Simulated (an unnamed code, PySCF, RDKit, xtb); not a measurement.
# C3H7FGe: a search for the lowest isomer

Task: start from the formula C3H7FGe, draw up candidate structures, narrow them down in stages, and characterise the one that lies lowest at 298.15 K.

Plan: many cheap relaxations first (GFN2-xTB), then density-functional screening, relaxation at PBE-D3(BJ)/def2-SVP, vibrations and a final energy. The numbers are computed, not measured.

4 further runs of the same task are left out: 4 set aside as unsound or not needed.

### 1 Candidates

All bonding patterns within simple valence rules are listed by program: one Lewis structure each, at most two rings and one unusual centre or charged pair. O–O, O–halogen and N–halogen bonds and N–N–N chains are not drawn. That gives 136 candidates.

c009 C/C=[C](/F)[GeH3]; c014 C=C(F)[CH2][GeH3]; c015 FC/C=[CH]\[GeH3]; c021 [CH3]/[GeH]=[C](/C)F; c029 F/C=C\[CH2][GeH3]; c036 [CH3][GeH-]([CH3])=[C+]F; c038 [CH2]=[Ge]([F])[CH2]C; c040 F[C@@H]1C[CH2][GeH2]1; c057 FCC[C][GeH3]; c061 [CH][CH2][GeH2][CH2]F; c063 C[C](C)(F)[GeH] (triplet); c065 C/[CH]=[Ge](\[CH3])[F]; c067 [CH3][Ge][CH2]CF (triplet); c073 CC/[CH]=[GeH]/[F]; c085 C[CH2][GeH2][C]F (triplet); c103 [CH2]=[GeH][C@H](C)F; c105 [CH3][GeH2][C]CF (triplet); c117 C[C][CH2][GeH2][F]; c120 [CH][C@H]([GeH3])CF (triplet); c138 C=[CH][GeH2][CH2]F; c152 CC[CH2][Ge][F] (triplet); c155 FCC[CH]=[GeH2]; c156 F[C]C[CH2][GeH3]; c157 [CH+]=[Ge@H-]([F])[CH2]C; c158 FC[C][CH2][GeH3] (triplet); c159 FCC[CH2][GeH]; c164 C[C@@H]1[CH2][Ge@@H]1[F]; c176 C=[C](C)[GeH2][F]; c182 [CH+]=[Ge@H-]([CH3])[CH2]F; c185 C[C+]=[Ge@H-]([CH3])[F]; c189 [CH][CH2][GeH2][CH2]F (triplet); c192 C[C@H]([GeH])CF; c214 [CH][C@H](F)[GeH2][CH3]; c221 C/[C]([GeH3])=C\F; c224 C[C@H]1[GeH2][C@@H]1F; c232 [CH][C@H](F)[CH2][GeH3]; c235 F[C]1([GeH3])CC1; c237 C[C@H]([GeH])CF (triplet); c262 [CH3][Ge]1([F])[CH2][CH2]1; c275 C[C@]1(F)[CH2][GeH2]1; and 96 more.

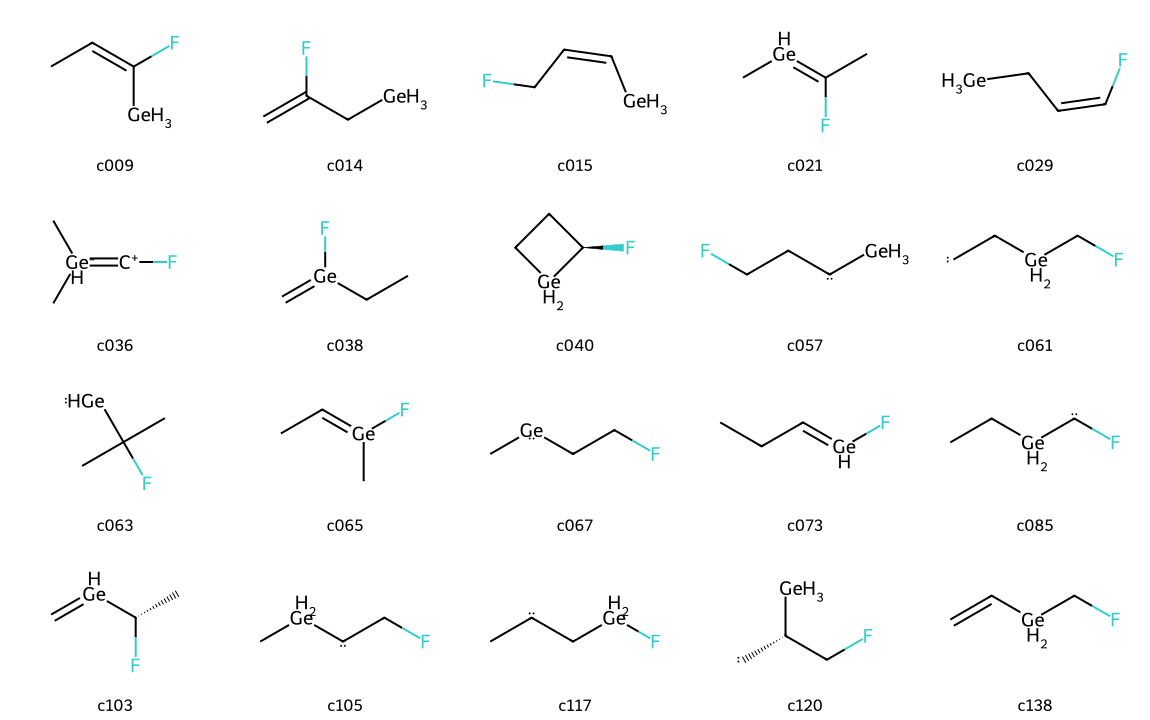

Structural formulas of the candidates (the first 20).

Candidates are built by distance geometry, with a force field where one applies, in up to four conformers (letters a to d). 1 start with atoms placed at random is added, to find patterns that the rules miss.

### 2 Cheap relaxation of all starts

All 229 starts are relaxed the same way. One of them, c529b (enumerated, embedded by distance geometry and UFF), in full:

Input file start.xyz:

```xyz
12
c529b
C     -2.671038    -1.166931     1.404180
C     -1.489901    -0.266075     1.856475
C     -1.457845     1.009015     1.062409
F     -2.722421    -2.332879     2.189124
Ge    -0.969228     0.729906    -0.777568
H     -0.534007    -0.830280     1.727510
H     -1.601164    -0.000670     2.947493
H     -0.670779     1.693052     1.505694
H     -2.410731     1.579120     1.158840
H     -2.018836    -0.170431    -1.505444
H     -0.863934     2.077384    -1.564489
H      0.454304     0.032969    -0.867817
```

Run with:

```console
xtb start.xyz --gfn 2 --opt --uhf 2
```

Output, shortened:

```text
* xtb version 6.7.1
[...]
          :  # basis functions                  33          :
[...]
          :  # electrons                        30          :
[...]
          :  Hamiltonian                  GFN2-xTB          :
[...]
          :  net charge                          0          :
          :  unpaired electrons                  2          :
[...]
   *** convergence criteria satisfied after 12 iterations ***
[...]
   *** GEOMETRY OPTIMIZATION CONVERGED AFTER 89 ITERATIONS ***
[...]
   *** convergence criteria satisfied after 3 iterations ***
[...]
         ::                     SUMMARY                     ::
         :::::::::::::::::::::::::::::::::::::::::::::::::::::
         :: total energy             -16.478067473293 Eh    ::
         :: gradient norm              0.000486650262 Eh/a0 ::
         :: HOMO-LUMO gap              5.656939335811 eV    ::
         ::.................................................::
         :: SCC energy               -16.623475635747 Eh    ::
         :: -> isotropic ES            0.008365654215 Eh    ::
         :: -> anisotropic ES          0.001533795447 Eh    ::
         :: -> anisotropic XC          0.004116248604 Eh    ::
         :: -> dispersion             -0.006759797866 Eh    ::
         :: repulsion energy           0.145408162454 Eh    ::
         :: add. restraining           0.000000000000 Eh    ::
         :: total charge              -0.000000000000 e     ::
         :::::::::::::::::::::::::::::::::::::::::::::::::::::
[...]
        16        1.0000           -0.3210058              -8.7350 (HOMO)
        17                         -0.1131172              -3.0781 (LUMO)
[...]
          | TOTAL ENERGY              -16.478067473293 Eh   |
          | GRADIENT NORM               0.000486650262 Eh/α |
          | HOMO-LUMO GAP               5.656939335811 eV   |
           -------------------------------------------------
[...]
```

### 3 What the search left

219 of the 229 relaxations converged; 23 ended on a minimum already found. 196 distinct structures remain, the lowest 22 here:

| label | start | SMILES after | spin | energy (kcal/mol) | note |
| --- | --- | --- | --- | --- | --- |
| c073a | drawn | CC[CH2][Ge][F] | singlet | 0.0 | bonds changed |
| c763b | drawn | CC[CH2][Ge][F] | singlet | 0.2 |  |
| c763a | drawn | CC[CH2][Ge][F] | singlet | 0.8 |  |
| c774b | drawn | CC[CH2][Ge][F] | singlet | 0.9 | bonds changed |
| c448a | drawn | C[CH](C)[Ge][F] | singlet | 2.3 |  |
| c448b | drawn | C[CH](C)[Ge][F] | singlet | 2.3 |  |
| c882b | drawn | C[CH](C)[Ge][F] | singlet | 3.1 | bonds changed |
| c333b | drawn | [CH2][CH][CH3].[F][GeH] ‡ | singlet | 21.4 | fell apart |
| c164a | drawn | [CH2][CH][CH3].[F][GeH] ‡ | singlet | 21.4 | fell apart |
| c896a | drawn | [CH2][CH][CH3].[F][GeH] ‡ | singlet | 21.7 | fell apart |
| c262a | drawn | [CH2][CH2].[CH3][Ge][F] ‡ | singlet | 29.2 | fell apart |
| c640a | drawn | [F][GeH2][CH]1CC1 | singlet | 35.8 |  |
| c640b | drawn | [F][GeH2][CH]1CC1 | singlet | 36.0 |  |
| c280b | drawn | C/C=[CH]/[GeH2][F] | singlet | 38.1 | bonds changed |
| c280a | drawn | C/C=[CH]\[GeH2][F] | singlet | 38.3 | bonds changed |
| c839a | drawn | [F][GeH]1[CH2]C[CH2]1 | singlet | 38.3 |  |
| c489a | drawn | C/C=[CH]/[GeH2][F] | singlet | 38.3 |  |
| c807a | drawn | C/C=[CH]\[GeH2][F] | singlet | 39.6 |  |
| c176a | drawn | C=[C](C)[GeH2][F] | singlet | 39.6 |  |
| c807b | drawn | C/C=[CH]\[GeH2][F] | singlet | 40.1 |  |
| c117b | drawn | C=[C](C)[GeH2][F] | singlet | 40.2 | bonds changed |
| c880a | drawn | C=C[CH2][GeH2][F] | singlet | 40.7 |  |

‡ marks the bonded skeleton alone, with all bonds drawn single: no Lewis structure was assigned that passes a check against the bond lengths.

GFN2-xTB has no spin polarisation, so it can't rank spin states and is rough for open shells.

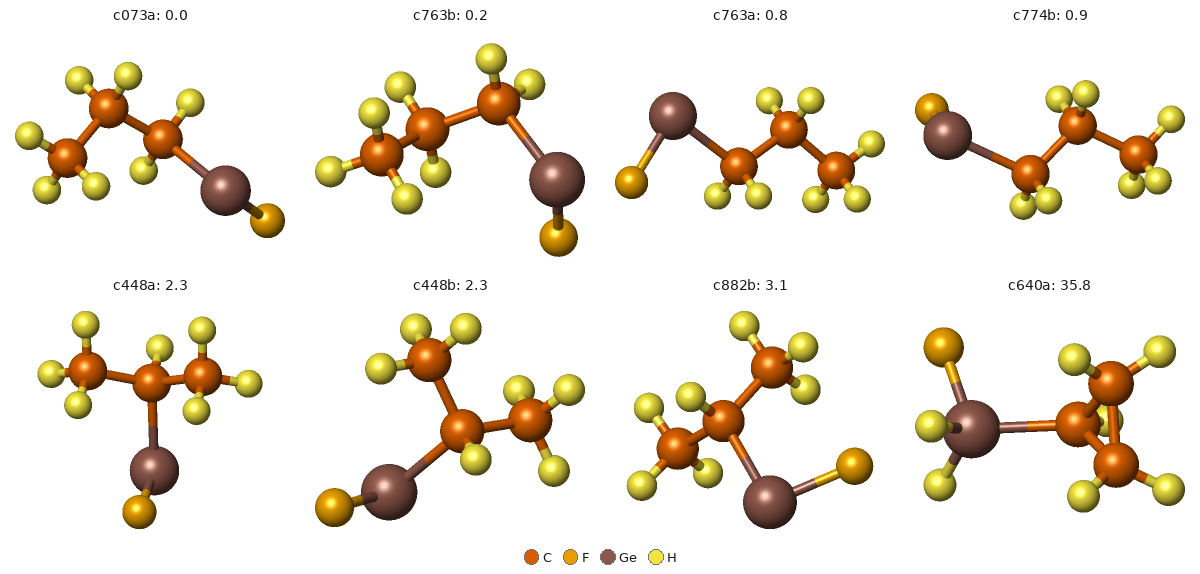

The 8 lowest minima that did not fall apart, with their GFN2-xTB energies in kcal/mol.

### 4 Screening with a density functional

A choice of the minima (the low ones first, few conformers of a pattern, up to a cap) and the lowest that fell apart get a single point at r2SCAN-D4/def2-SVP on the tight-binding geometry, and one at HF/STO-3G for comparison. The lowest singlets are also tried as triplets at the same geometry (label ending in t). Within 30 kcal/mol but not screened, among others: c763a, c774b, c882b. The first, c073a:

Input file input.yaml:

```yaml
crystal:
  periodic: [false, false, false]
  atoms:
    - symbol: C
      position_ang: [-2.155137, -0.541418, 1.882330]
    - symbol: C
      position_ang: [-2.306163, 0.203381, 0.562874]
    - symbol: C
      position_ang: [-0.946679, 0.488376, -0.074031]
    - symbol: F
      position_ang: [1.699912, 1.435606, -0.102145]
    - symbol: Ge
      position_ang: [0.299322, 1.680681, 1.038128]
    - symbol: H
      position_ang: [-3.124752, -0.733673, 2.335826]
    - symbol: H
      position_ang: [-1.556889, 0.047524, 2.582324]
    - symbol: H
      position_ang: [-1.651806, -1.493472, 1.724811]
    - symbol: H
      position_ang: [-2.921292, -0.394538, -0.116677]
    - symbol: H
      position_ang: [-2.836422, 1.144229, 0.737666]
    - symbol: H
      position_ang: [-1.087344, 0.978363, -1.044668]
    - symbol: H
      position_ang: [-0.429067, -0.454903, -0.280468]
basis:
  gaussian:
    orbitals: def2-SVP
hamiltonian:
  xc: {name: r2SCAN}
  dispersion: d4
scf:
  lower_state_search: off
```

Run with:

```console
dft run input.yaml --threads 2 --pin off --max-ram 4350MiB --events-out events.jsonl --progress --plain --runs-dir runs
```

Output, shortened:

```text
Warning: RAYON_NUM_THREADS=2 ignored (pool sized by the plan → 2); use --threads N
Functional definition: r2SCAN
  name "r2SCAN"
[...]
1379 factors; their error is unknown
[...]
mean field -62445.77249921 eV, -2294.8398120812 hartree, gradient 9.1e-6 eV, S^2 0.000000; 0 other end points of the search recorded, 0 dependent functions left out
reference -62445.77250954 eV, -2294.8398124609 hartree; 33, 33 occupied and 90, 90 virtual orbitals, 1379 factors
Total energy: -62445.83343225 eV, -2294.8420513292 hartree
Checks for a lower state left out: stability, starts, cluster_reference, orbital_swaps, neighbouring_geometries, increment
```

Run time: 6 s. Hardware: 2 threads of Intel Xeon at 2.50GHz (Skylake/Cascade Lake), shared host.

Relative energies in kcal/mol, each column from its lowest structure that stays in one piece:

| label | SMILES | spin | GFN2-xTB | HF/STO-3G | r2SCAN-D4/def2-SVP |
| --- | --- | --- | --- | --- | --- |
| c763b | CC[CH2][Ge][F] | singlet | 0.2 | 0.5 | 0.0 |
| c073a | CC[CH2][Ge][F] | singlet | 0.0 | 0.0 | 0.3 |
| c448a | C[CH](C)[Ge][F] | singlet | 2.3 | 1.7 | 0.5 |
| c448b | C[CH](C)[Ge][F] | singlet | 2.3 | 1.6 | 1.1 |
| c333b | [CH2][CH][CH3].[F][GeH] ‡ | singlet | 21.4 | 59.2 | 20.3 |
| c448at | C[CH](C)[Ge][F] | triplet | – | – | 39.1 |
| c763bt | CC[CH2][Ge][F] | triplet | – | – | 41.8 |

‡ marks the bonded skeleton alone, with all bonds drawn single: no Lewis structure was assigned that passes a check against the bond lengths.

### 5 Third filter: density-functional geometries

4 candidates are relaxed at PBE-D3(BJ)/def2-SVP (chosen among the lowest in one piece). The first, c763b:

Input file input.yaml:

```yaml
crystal:
  periodic: [false, false, false]
  atoms:
    - {symbol: C, position_ang: [-1.781753, -0.718509, 1.802251]}
    - {symbol: C, position_ang: [-2.084427, -0.014260, 0.486124]}
    - {symbol: C, position_ang: [-1.338582, 1.316219, 0.383492]}
    - {symbol: F, position_ang: [0.773389, 0.053794, -1.047499]}
    - {symbol: Ge, position_ang: [0.708120, 1.126023, 0.427754]}
    - {symbol: H, position_ang: [-2.050153, -0.087061, 2.648094]}
    - {symbol: H, position_ang: [-2.334173, -1.652547, 1.879406]}
    - {symbol: H, position_ang: [-0.713205, -0.944199, 1.866299]}
    - {symbol: H, position_ang: [-3.163508, 0.149797, 0.403716]}
    - {symbol: H, position_ang: [-1.781298, -0.656536, -0.343902]}
    - {symbol: H, position_ang: [-1.665716, 1.983565, 1.188072]}
    - {symbol: H, position_ang: [-1.599902, 1.805869, -0.561767]}
basis:
  gaussian:
    orbitals: def2-SVP
hamiltonian:
  xc: {name: PBE}
  dispersion: d3bj
scf:
  lower_state_search: "off"
relax:
  f_tol: 0.003
```

Run with:

```console
dft run input.yaml --threads 2 --pin off --max-ram 4350MiB --events-out events.jsonl --progress --plain --runs-dir runs
```

Output, shortened:

```text
Warning: RAYON_NUM_THREADS=2 ignored (pool sized by the plan → 2); use --threads N
[...]
Functional definition: PBE
  name "PBE"
[...]
1379 factors; their error is unknown
[...]
mean field -62433.52757185 eV, -2294.3898193005 hartree, gradient 6.7e-6 eV, S^2 0.000000; 0 other end points of the search recorded, 0 dependent functions left out
[...]
reference -62433.52760523 eV, -2294.3898205274 hartree; 33, 33 occupied and 90, 90 virtual orbitals, 1379 factors
[...]
Atom 8 at    -3.186894     0.171586     0.406114 Å, force    -0.000173     0.000196    -0.000535 eV/Å
Atom 9 at    -1.814104    -0.596975    -0.424066 Å, force    -0.000277    -0.000108    -0.000139 eV/Å
Atom 10 at    -1.585417     2.024633     1.240572 Å, force    -0.000196     0.000038     0.000123 eV/Å
Atom 11 at    -1.731382     1.964966    -0.518532 Å, force     0.000248     0.000180     0.000470 eV/Å
Dipole moment:    -0.196933     0.295491     0.098670 e Å
Checks for a lower state left out: stability, starts, cluster_reference, orbital_swaps, neighbouring_geometries, increment
```

Wall time 89 s (2 threads of Intel Xeon at 2.50GHz (Skylake/Cascade Lake), shared host).

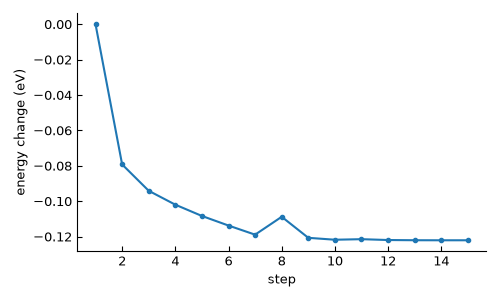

Energy along the run, all evaluated steps.

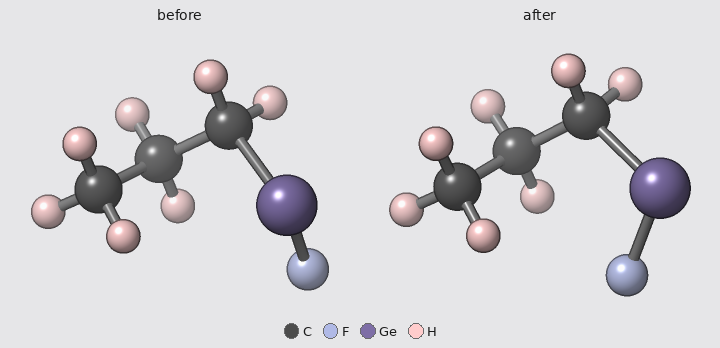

Before and after, at one scale.

After the run. Bond lengths: C1–C2 1.531 Å, C2–C3 1.532 Å, C3–Ge5 2.017 Å, F4–Ge5 1.792 Å, C1–H6 1.111 Å, C1–H7 1.109 Å, C1–H8 1.110 Å, C2–H9 1.113 Å, C2–H10 1.110 Å, C3–H11 1.116 Å, C3–H12 1.119 Å. Some angles: C1–C2–C3 113.0°, C2–C3–Ge5 117.9°, C3–Ge5–F4 96.7°, C1–C2–H9 109.5°, C1–C2–H10 108.9°, C3–C2–H9 109.9°, C3–C2–H10 109.1°, C2–C1–H6 111.5°, C2–C1–H7 111.6°, C2–C1–H8 110.6°.

[end of part 1 of 3]
